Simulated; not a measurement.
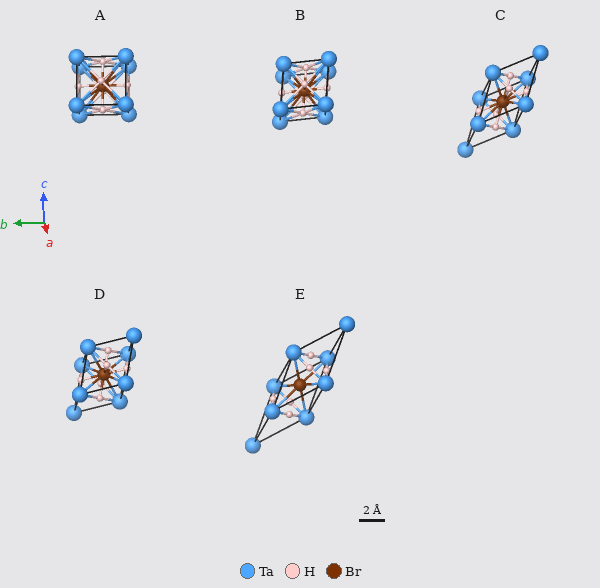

5 geometries from one relaxation of solid TaH$_{3}$Br (a generated structure, set up in R-3m) (coarse preliminary run), in shuffled order. A ball-and-stick model of the cell of the calculation, reduced to other axes, seen from a free direction. Lengths and directions refer to the drawn axes.

The calculation used DFT PBE, scalar-relativistic, plane waves, PAW. Set-up: plane-wave cutoff 420 eV; k-point mesh 6 × 6 × 6; occupations gaussian; smearing width 0.1 eV; collinear spin; cell and atoms relaxed; force threshold 0.04 eV/Å; at most 70 steps.

**Order the frames from highest to lowest energy.**

A, B, D, C, E. They are steps 0, 6, 11, 18, 31, at +1373 meV per atom, +1203 meV per atom, +973 meV per atom, +486 meV per atom relative to the last. After 28 accepted moves (31 points after the start) the energy has fallen by 1373 meV per atom. All forces vanish by symmetry, so only the cell relaxes. The pressure goes from −8.14 to 0.07 GPa. At 3 points the geometry stayed and the basis and grid were re-selected for the new cell (energy shift of 214 meV per atom at most each time). The atoms keep their places relative to the cell (all moves are under 0.005 Å). The drawn cell changes as follows: a = b = c 4.040 → 5.271 Å (+30.5 %), α 90.4° → 138.7°, β 90.4° → 138.7°, γ 89.6° → 41.3°; the volume changes by −12.6 %. Near-neighbour distances that change, for instance: Br–Ta 3.523 → 7.221 Å, H–Ta 2.867 → 4.932 Å, H–Ta 2.847 → 1.859 Å, Br–H 2.020 → 2.635 Å. Among the angles between lasting bonds that change: Br–Ta–Br 109.3° → 70.4°, Ta–Br–Ta 109.3° → 70.4°, Br–Ta–Br 70.7° → 109.6°. The space group stays R-3m (No. 166). The program noted that the starting moments weren't kept. The run may lie on a higher electronic state than the lowest, so the end point isn't shown to be the ground-state structure. The run took 10 min on 1 thread of Intel(R) Xeon(R) Processor @ 2.50GHz (Skylake/Cascade Lake), with other jobs on the host, peak memory 0.43 GiB.
